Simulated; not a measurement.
Molecular dynamics, with input and output: C3H6O2Si2 (part 1 of 3)

- system: C3H6O2Si2
- method: RKS PBE0/STO-3G

One setting was made poor on purpose. It belongs to a series of runs on one base structure; here: dynamics from the start.

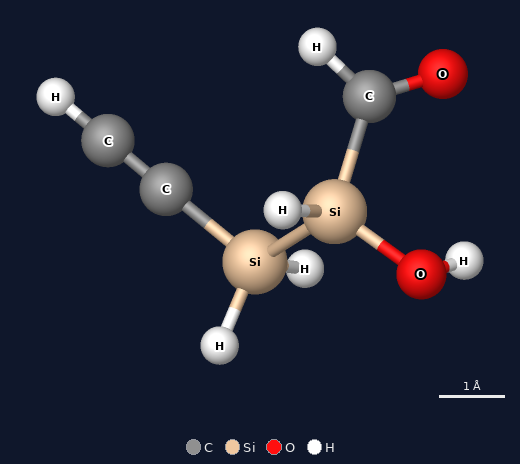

The input geometry (ball-and-stick view, seen at a tilt).

Input file:
```yaml
crystal:
  periodic: [false, false, false]
  atoms:
    - { symbol: C, position_ang: [-1.631393, -2.473518, -1.146904] }
    - { symbol: C, position_ang: [-0.616115, -1.854039, -0.961347] }
    - { symbol: Si, position_ang: [0.902032, -0.898752, -0.654113] }
    - { symbol: Si, position_ang: [0.529305, 0.639616, 0.979957] }
    - { symbol: O, position_ang: [1.891013, 1.620151, 1.34312] }
    - { symbol: C, position_ang: [-0.980064, 1.718202, 0.490992] }
    - { symbol: O, position_ang: [-0.92434, 2.893849, 0.069015] }
    - { symbol: H, position_ang: [-2.539558, -3.031361, -1.316426] }
    - { symbol: H, position_ang: [1.289472, -0.269702, -1.897651] }
    - { symbol: H, position_ang: [1.945606, -1.827309, -0.278541] }
    - { symbol: H, position_ang: [0.210494, -0.04367, 2.214923] }
    - { symbol: H, position_ang: [1.926299, 2.278385, 0.568626] }
    - { symbol: H, position_ang: [-1.982553, 1.213548, 0.603051] }
basis:
  gaussian: { orbitals: STO-3G }
hamiltonian:
  xc: pbe0
md:
  timestep: 2.0
  n_steps: 40
  ensemble: nvt_nose_hoover
  temperature: 300.0
  initial_velocities: maxwell_boltzmann
  seed: 312441
```

Run on 1 thread of AMD EPYC (Zen 5), 16 GiB of memory available, shared host.

Run as:
```bash
dft run input.yaml --threads 1 --pin off --max-ram 2048MiB --backend cpu --events-out ev --progress --plain --runs-dir out
```

What the program printed:
```
Engine: dft, x86_64-unknown-linux-gnu
Functional definition: PBE0
  parameter a = 0.25
  parameter kappa = 0.804
  parameter beta = 0.06672455060314922
  exchange = (1 - a)*pbe_x(kappa = kappa, mu = beta*pi^2/3) + a*exact_x
  correlation = pbe_c(beta = beta)
687 factors; integrals over basis functions are off by at most 1.4e-5 eV
mean field evaluation 1: about -22759.5605 eV, gradient 3.7e1 eV
mean field evaluation 2: about -22748.8883 eV, gradient 7.7e1 eV
mean field evaluation 4: about -22764.0374 eV, gradient 4.4e0 eV
mean field evaluation 8: about -22763.9867 eV, gradient 2.0e-1 eV
mean field evaluation 16: about -22763.9869 eV, gradient 1.7e-5 eV
mean field -22763.98686331 eV, -836.5610872422 hartree, gradient 1.7e-5 eV, S^2 0.000000; 0 other end points of the search recorded, 0 dependent functions left out
the calculation of the forces begins
reference -22763.98688318 eV, -836.5610879725 hartree; 34, 34 occupied and 15, 15 virtual orbitals, 687 factors
md step     0: t =     0.00 fs  T =   300.0 K  F+E_penalty+E_count = -22763.98686331 eV  E_kin = 0.426558 eV  conserved = -22763.56030531 eV  (26 SCF iters)
these checks for a lower state are left out or cut short: starts, cluster_reference, orbital_swaps, neighbouring_geometries, increment
687 factors; integrals over basis functions are off by at most 1.8e-5 eV
mean field -22763.90617640 eV, -836.5581220529 hartree, gradient 1.1e-5 eV, S^2 0.000000; 0 other end points of the search recorded, 0 dependent functions left out
[... from here on the field's lines of each further geometry are left out, up to the last ...]
md step     1: t =     2.00 fs  T =   261.7 K  F+E_penalty+E_count = -22763.90617640 eV  E_kin = 0.372086 eV  conserved = -22763.53409507 eV  (30 SCF iters)
md step     2: t =     4.00 fs  T =   233.0 K  F+E_penalty+E_count = -22763.88268450 eV  E_kin = 0.331272 eV  conserved = -22763.55145565 eV  (29 SCF iters)
md step     3: t =     6.00 fs  T =   185.3 K  F+E_penalty+E_count = -22763.80155530 eV  E_kin = 0.263531 eV  conserved = -22763.53815363 eV  (30 SCF iters)
md step     4: t =     8.00 fs  T =   165.9 K  F+E_penalty+E_count = -22763.78437083 eV  E_kin = 0.235823 eV  conserved = -22763.54882498 eV  (29 SCF iters)
md step     5: t =    10.00 fs  T =   151.3 K  F+E_penalty+E_count = -22763.74735971 eV  E_kin = 0.215110 eV  conserved = -22763.53274039 eV  (29 SCF iters)
md step     6: t =    12.00 fs  T =   169.2 K  F+E_penalty+E_count = -22763.79494346 eV  E_kin = 0.240548 eV  conserved = -22763.55519209 eV  (29 SCF iters)
md step     7: t =    14.00 fs  T =   146.5 K  F+E_penalty+E_count = -22763.74318420 eV  E_kin = 0.208325 eV  conserved = -22763.53603709 eV  (29 SCF iters)
md step     8: t =    16.00 fs  T =   156.5 K  F+E_penalty+E_count = -22763.77358967 eV  E_kin = 0.222591 eV  conserved = -22763.55263156 eV  (30 SCF iters)
md step     9: t =    18.00 fs  T =   139.1 K  F+E_penalty+E_count = -22763.73122208 eV  E_kin = 0.197737 eV  conserved = -22763.53564324 eV  (31 SCF iters)
md step    10: t =    20.00 fs  T =   135.8 K  F+E_penalty+E_count = -22763.74125983 eV  E_kin = 0.193088 eV  conserved = -22763.55090543 eV  (30 SCF iters)
md step    11: t =    22.00 fs  T =   123.7 K  F+E_penalty+E_count = -22763.70963902 eV  E_kin = 0.175947 eV  conserved = -22763.53705015 eV  (29 SCF iters)
md step    12: t =    24.00 fs  T =   141.3 K  F+E_penalty+E_count = -22763.75152846 eV  E_kin = 0.200916 eV  conserved = -22763.55470152 eV  (30 SCF iters)
md step    13: t =    26.00 fs  T =   116.2 K  F+E_penalty+E_count = -22763.69334282 eV  E_kin = 0.165230 eV  conserved = -22763.53299227 eV  (30 SCF iters)
md step    14: t =    28.00 fs  T =   129.5 K  F+E_penalty+E_count = -22763.72993595 eV  E_kin = 0.184140 eV  conserved = -22763.55151866 eV  (30 SCF iters)
md step    15: t =    30.00 fs  T =   134.8 K  F+E_penalty+E_count = -22763.72556133 eV  E_kin = 0.191693 eV  conserved = -22763.54058922 eV  (31 SCF iters)
md step    16: t =    32.00 fs  T =   154.6 K  F+E_penalty+E_count = -22763.75992564 eV  E_kin = 0.219882 eV  conserved = -22763.54795332 eV  (31 SCF iters)
md step    17: t =    34.00 fs  T =   173.9 K  F+E_penalty+E_count = -22763.77569108 eV  E_kin = 0.247268 eV  conserved = -22763.53778012 eV  (27 SCF iters)
md step    18: t =    36.00 fs  T =   207.7 K  F+E_penalty+E_count = -22763.84102214 eV  E_kin = 0.295317 eV  conserved = -22763.55684292 eV  (29 SCF iters)
md step    19: t =    38.00 fs  T =   192.5 K  F+E_penalty+E_count = -22763.79932865 eV  E_kin = 0.273752 eV  conserved = -22763.53866447 eV  (30 SCF iters)
md step    20: t =    40.00 fs  T =   200.6 K  F+E_penalty+E_count = -22763.82107007 eV  E_kin = 0.285155 eV  conserved = -22763.55100775 eV  (30 SCF iters)
md step    21: t =    42.00 fs  T =   184.9 K  F+E_penalty+E_count = -22763.78684204 eV  E_kin = 0.262868 eV  conserved = -22763.54111843 eV  (30 SCF iters)
md step    22: t =    44.00 fs  T =   174.0 K  F+E_penalty+E_count = -22763.77788032 eV  E_kin = 0.247474 eV  conserved = -22763.54954977 eV  (30 SCF iters)
md step    23: t =    46.00 fs  T =   169.3 K  F+E_penalty+E_count = -22763.75993517 eV  E_kin = 0.240764 eV  conserved = -22763.54031940 eV  (31 SCF iters)
md step    24: t =    48.00 fs  T =   191.2 K  F+E_penalty+E_count = -22763.79970665 eV  E_kin = 0.271905 eV  conserved = -22763.55115473 eV  (31 SCF iters)
md step    25: t =    50.00 fs  T =   187.0 K  F+E_penalty+E_count = -22763.78185366 eV  E_kin = 0.265849 eV  conserved = -22763.54176227 eV  (30 SCF iters)
md step    26: t =    52.00 fs  T =   195.1 K  F+E_penalty+E_count = -22763.80068602 eV  E_kin = 0.277451 eV  conserved = -22763.55151579 eV  (31 SCF iters)
md step    27: t =    54.00 fs  T =   188.8 K  F+E_penalty+E_count = -22763.78331752 eV  E_kin = 0.268454 eV  conserved = -22763.54576878 eV  (31 SCF iters)
md step    28: t =    56.00 fs  T =   171.9 K  F+E_penalty+E_count = -22763.75694144 eV  E_kin = 0.244414 eV  conserved = -22763.54598583 eV  (30 SCF iters)
md step    29: t =    58.00 fs  T =   159.9 K  F+E_penalty+E_count = -22763.73482354 eV  E_kin = 0.227317 eV  conserved = -22763.54340292 eV  (30 SCF iters)
md step    30: t =    60.00 fs  T =   166.4 K  F+E_penalty+E_count = -22763.74944496 eV  E_kin = 0.236559 eV  conserved = -22763.55127509 eV  (30 SCF iters)
md step    31: t =    62.00 fs  T =   162.0 K  F+E_penalty+E_count = -22763.73126628 eV  E_kin = 0.230301 eV  conserved = -22763.54195479 eV  (30 SCF iters)
md step    32: t =    64.00 fs  T =   179.8 K  F+E_penalty+E_count = -22763.75889134 eV  E_kin = 0.255682 eV  conserved = -22763.54700118 eV  (30 SCF iters)
md step    33: t =    66.00 fs  T =   190.0 K  F+E_penalty+E_count = -22763.77282309 eV  E_kin = 0.270139 eV  conserved = -22763.54959788 eV  (31 SCF iters)
md step    34: t =    68.00 fs  T =   182.1 K  F+E_penalty+E_count = -22763.75495715 eV  E_kin = 0.258912 eV  conserved = -22763.54618268 eV  (31 SCF iters)
md step    35: t =    70.00 fs  T =   183.1 K  F+E_penalty+E_count = -22763.75112165 eV  E_kin = 0.260324 eV  conserved = -22763.54418048 eV  (27 SCF iters)
md step    36: t =    72.00 fs  T =   193.3 K  F+E_penalty+E_count = -22763.76429928 eV  E_kin = 0.274868 eV  conserved = -22763.54624020 eV  (31 SCF iters)
md step    37: t =    74.00 fs  T =   196.4 K  F+E_penalty+E_count = -22763.76740513 eV  E_kin = 0.279288 eV  conserved = -22763.54854636 eV  (32 SCF iters)
md step    38: t =    76.00 fs  T =   192.5 K  F+E_penalty+E_count = -22763.75511881 eV  E_kin = 0.273732 eV  conserved = -22763.54549728 eV  (31 SCF iters)
md step    39: t =    78.00 fs  T =   187.0 K  F+E_penalty+E_count = -22763.74551342 eV  E_kin = 0.265944 eV  conserved = -22763.54733554 eV  (31 SCF iters)
the calculation of the forces begins
reference -22763.70629025 eV, -836.5507763724 hartree; 34, 34 occupied and 15, 15 virtual orbitals, 689 factors
689 factors; integrals over basis functions are off by at most 2.0e-5 eV
mean field -22763.70627009 eV, -836.5507756316 hartree, gradient 7.9e-6 eV, S^2 0.000000; 1 other end points of the search recorded, 0 dependent functions left out
the calculation of the forces begins
reference -22763.70629025 eV, -836.5507763724 hartree; 34, 34 occupied and 15, 15 virtual orbitals, 689 factors
md step    40: t =    80.00 fs  T =   166.3 K  F+E_penalty+E_count = -22763.70627009 eV  E_kin = 0.236504 eV  conserved = -22763.54099647 eV  (26 SCF iters)
```

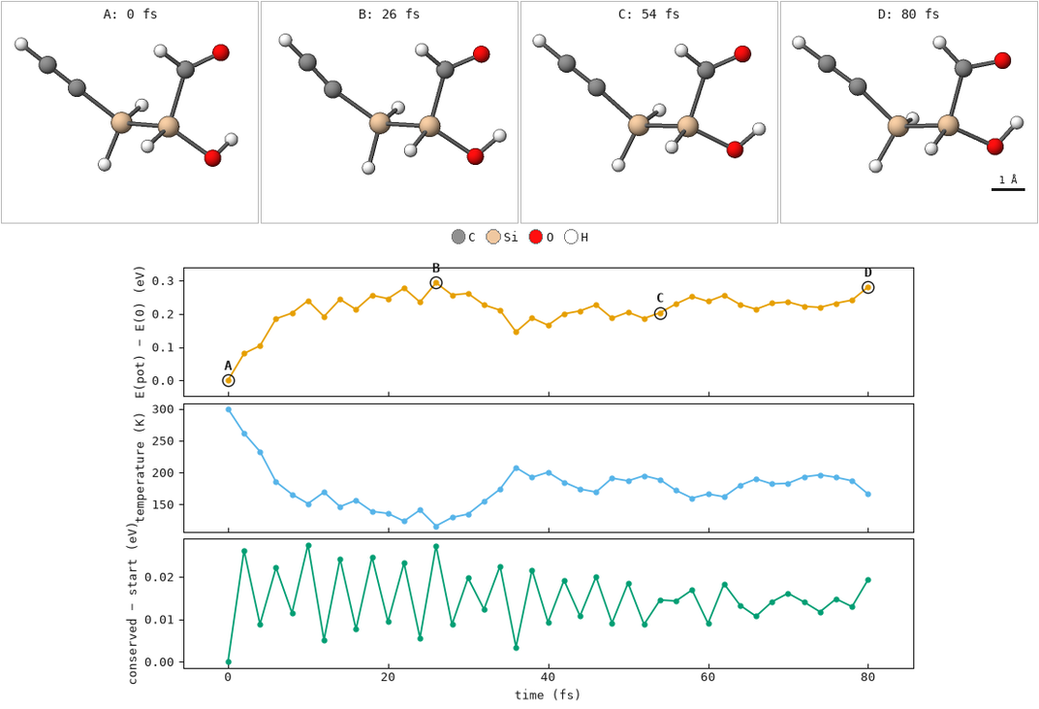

Frames of the molecular dynamics (ball-and-stick, seen at a tilt) above the curves, on which the letters mark them. The trajectory kept here has 41 frames over 80 fs. The temperature starts at 300 K, ranges from 116 to 300 K and averages 182 K over the second half. The potential energy ends 0.281 eV above its first value. The conserved quantity stays within 0.028 eV. After an unweighted best fit of the last frame on the first, the root-mean-square displacement is 0.32 Å, and H12 has moved furthest (0.57 Å).

```
Total energy: -22763.70629025 eV, -836.5507763724 hartree
Atom 0 at    -1.551855    -2.453945    -1.365779 Å, force    -1.956896    -1.094142    -0.443955 eV/Å
Atom 1 at    -0.649644    -1.780835    -0.958304 Å, force     0.705946     0.074749    -0.177769 eV/Å
Atom 2 at     0.919652    -1.013116    -0.487433 Å, force     0.249460    -0.235235    -0.777321 eV/Å
Atom 3 at     0.502300     0.642077     0.950821 Å, force    -1.025249     0.043293     0.842954 eV/Å
Atom 4 at     1.804421     1.746573     0.963015 Å, force     0.443597    -0.198383     0.364391 eV/Å
Atom 5 at    -1.063528     1.705371     0.517505 Å, force     1.398600    -0.197359    -0.699669 eV/Å
Atom 6 at    -0.769748     2.914699     0.350532 Å, force    -0.715252     0.277572     0.052896 eV/Å
Atom 7 at    -2.425084    -3.060333    -1.681146 Å, force     0.989299     0.713348     0.289275 eV/Å
Atom 8 at     1.647499    -0.668698    -1.712470 Å, force    -0.362575     0.132626     0.415722 eV/Å
Atom 9 at     1.673603    -2.069749     0.116771 Å, force     0.251359    -0.217981     0.312291 eV/Å
Atom 10 at     0.242473     0.038850     2.277198 Å, force     0.391198     0.333180    -0.511261 eV/Å
Atom 11 at     1.420446     2.623566     0.638249 Å, force    -0.611090     0.169843    -0.062112 eV/Å
Atom 12 at    -2.080680     1.283986     0.243745 Å, force     0.241602     0.198487     0.394559 eV/Å
Dipole moment:    -0.155063    -0.094659    -0.000631 e Å
```

Trajectory as extended XYZ (Å, eV, eV/Å), 41 frames, from step=0 to step=40:
```
13
Properties=species:S:1:pos:R:3:forces:R:3 step=0 time_fs=0.0 energy=-22763.98686 temperature=300.0
C    -1.6314   -2.4735   -1.1469    0.0005   0.0008   0.0005
C    -0.6161   -1.8540   -0.9613   -0.0009   0.0001  -0.0007
Si    0.9020   -0.8988   -0.6541    0.0003  -0.0019   0.0000
Si    0.5293    0.6396    0.9800    0.0004   0.0022  -0.0011
O     1.8910    1.6202    1.3431    0.0010   0.0026   0.0000
C    -0.9801    1.7182    0.4910   -0.0020  -0.0026   0.0014
O    -0.9243    2.8938    0.0690    0.0005   0.0016  -0.0013
H    -2.5396   -3.0314   -1.3164   -0.0001   0.0001  -0.0005
H     1.2895   -0.2697   -1.8977    0.0006   0.0003  -0.0003
H     1.9456   -1.8273   -0.2785   -0.0001  -0.0006   0.0003
H     0.2105   -0.0437    2.2149    0.0005  -0.0015   0.0008
H     1.9263    2.2784    0.5686   -0.0005  -0.0015   0.0004
H    -1.9826    1.2135    0.6031   -0.0002   0.0004   0.0004
13
Properties=species:S:1:pos:R:3:forces:R:3 step=1 time_fs=2.0 energy=-22763.90618 temperature=261.7
C    -1.6406   -2.4713   -1.1499    2.2173   1.2388   0.3317
C    -0.6042   -1.8739   -0.9700   -0.8539  -0.2526  -0.0836
Si    0.8987   -0.9016   -0.6540    0.1818  -0.4298   0.6274
Si    0.5312    0.6503    0.9831   -0.0928   0.0981  -0.7988
O     1.8913    1.6224    1.3333    0.2090  -0.3725   0.6909
C    -0.9796    1.7159    0.5006   -0.5112  -0.0982  -0.2839
O    -0.9197    2.8880    0.0747    0.0749   0.2790  -0.0109
H    -2.5227   -2.9959   -1.3400   -1.5088  -0.9026  -0.2671
H     1.2928   -0.2806   -1.8806    0.1421   0.1561  -0.3824
H     1.9270   -1.8604   -0.2569   -0.1676   0.3189  -0.1168
H     0.1655   -0.0162    2.1825    0.0091  -0.3543   0.6772
H     1.9181    2.3318    0.6234   -0.1492   0.3188  -0.5099
H    -2.0047    1.2207    0.5678    0.4493   0.0002   0.1261
13
Properties=species:S:1:pos:R:3:forces:R:3 step=2 time_fs=4.0 energy=-22763.88268 temperature=233.0
C    -1.6428   -2.4651   -1.1519   -0.0156  -0.1454  -0.2385
C    -0.5951   -1.8947   -0.9789   -0.4102   0.2424   0.0620
Si    0.8956   -0.9051   -0.6531    0.1781  -0.4815   0.7251
Si    0.5330    0.6610    0.9851   -0.4394  -0.2338  -0.8798
O     1.8920    1.6238    1.3252    0.5301   0.4023   0.2669
C    -0.9809    1.7132    0.5092   -0.5163  -0.0127  -0.5627
O    -0.9148    2.8828    0.0803    0.1099   0.5229  -0.0171
H    -2.5636   -2.9949   -1.3738    0.2161   0.1130   0.1578
H     1.3015   -0.2855   -1.8782    0.1497   0.1135  -0.3538
H     1.9021   -1.8813   -0.2398   -0.0907   0.4037  -0.1381
H     0.1208   -0.0023    2.1759    0.1835  -0.3211   0.6421
H     1.9042    2.3974    0.6586   -0.3177  -0.4443   0.0759
H    -2.0095    1.2279    0.5374    0.4225  -0.1590   0.2602
13
Properties=species:S:1:pos:R:3:forces:R:3 step=3 time_fs=6.0 energy=-22763.80155 temperature=185.3
C    -1.6449   -2.4594   -1.1547   -1.5985  -1.0677  -0.6837
C    -0.5873   -1.9146   -0.9876    0.0483   0.6899   0.1963
Si    0.8927   -0.9093   -0.6512    0.0675  -0.1076   0.3224
Si    0.5341    0.6715    0.9859   -0.8954  -0.8616  -0.2945
O     1.8940    1.6262    1.3178    0.6857   0.7725   0.1299
C    -0.9838    1.7105    0.5160   -0.0446   0.1996  -0.7499
O    -0.9097    2.8789    0.0858    0.0690   0.6917  -0.0192
H    -2.5962   -2.9897   -1.4016    1.3001   0.7093   0.4764
H     1.3160   -0.2860   -1.8893    0.0187  -0.1021   0.0446
H     1.8736   -1.8867   -0.2279    0.2156   0.2229  -0.0458
H     0.0832   -0.0007    2.1940    0.5097   0.0186   0.0225
H     1.8781    2.4459    0.6967   -0.3588  -0.7712   0.2664
H    -1.9983    1.2291    0.5170   -0.0172  -0.3943   0.3346
13
Properties=species:S:1:pos:R:3:forces:R:3 step=4 time_fs=8.0 energy=-22763.78437 temperature=165.9
C    -1.6522   -2.4571   -1.1596    0.0877  -0.1937  -0.3618
C    -0.5793   -1.9323   -0.9957   -0.5020   0.5611   0.1581
Si    0.8899   -0.9136   -0.6488   -0.0200   0.2988  -0.0388
Si    0.5341    0.6807    0.9863   -1.0826  -1.3448   0.2286
O     1.8977    1.6304    1.3106    0.6445   0.0329   0.5841
C    -0.9868    1.7085    0.5205    0.3054   0.2797  -0.8129
O    -0.9045    2.8766    0.0914   -0.0643   0.7446  -0.0171
H    -2.5791   -2.9573   -1.4111    0.1078   0.0371   0.1982
H     1.3312   -0.2905   -1.8987   -0.1072  -0.2624   0.3671
H     1.8534   -1.8836   -0.2178    0.5113  -0.0116   0.0728
H     0.0650    0.0016    2.2129    0.7134   0.2512  -0.4415
H     1.8382    2.4650    0.7450   -0.3245   0.0156  -0.2606
H    -1.9876    1.2151    0.5093   -0.2695  -0.4085   0.3239
13
Properties=species:S:1:pos:R:3:forces:R:3 step=5 time_fs=10.0 energy=-22763.74736 temperature=151.3
C    -1.6593   -2.4554   -1.1657    2.3058   0.9065   0.1457
C    -0.5729   -1.9483   -1.0033   -1.0278   0.4142   0.1214
Si    0.8871   -0.9175   -0.6465    0.0398   0.2791   0.0536
Si    0.5325    0.6882    0.9870   -0.9297  -1.5234   0.2346
O     1.9030    1.6347    1.3049    0.5383  -0.2467   0.5990
C    -0.9888    1.7073    0.5223    0.1501   0.0682  -0.7659
O    -0.8993    2.8762    0.0969   -0.2571   0.6837  -0.0151
H    -2.5578   -2.9234   -1.4131   -1.6030  -0.8646  -0.2549
H     1.3423   -0.3050   -1.8941   -0.1183  -0.2227   0.3199
H     1.8527   -1.8809   -0.2049    0.5005  -0.0098   0.0844
H     0.0742    0.0136    2.2149    0.6426   0.1782  -0.3767
H     1.7860    2.4847    0.7834   -0.2501   0.3867  -0.3969
H    -1.9873    1.1854    0.5141    0.0089  -0.0496   0.2509
```

Time and hardware: the PBE0/STO-3G dynamics run behind this (13 atoms in its input) took 56 s on one thread of AMD EPYC 9R45 (Zen 5). The machine was shared, and the program was a development build.
